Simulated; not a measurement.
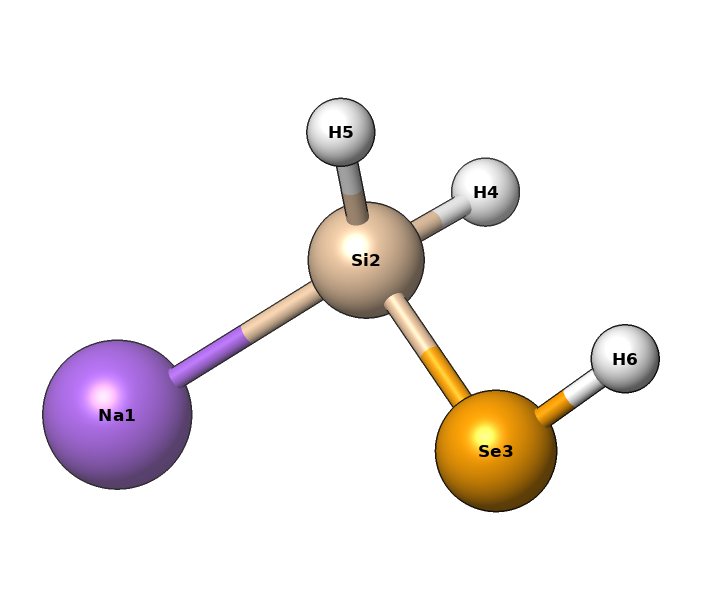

The atoms are numbered. The geometry was computed by an optimisation with PBE0-D4/def2-TZVP. No frequency run is at hand to confirm it as a minimum.

**Describe the coordination of atom 3.**

Se3 has 2 neighbours (Si2 at 2.33, H6 at 1.47 Å); the arrangement is bent.

**How are the neighbours of atom 2 arranged?**

Si2 has 4 neighbours (Na1 at 2.75, Se3 at 2.33, H4 at 1.50, H5 at 1.50 Å); the arrangement is tetrahedral.

The PBE0-D4/def2-TZVP relaxation behind this (6 atoms in its input) took 53 s (wall time) on 2 threads of Arm Neoverse V1. The host was shared, so the time is rough. The program was a development build.
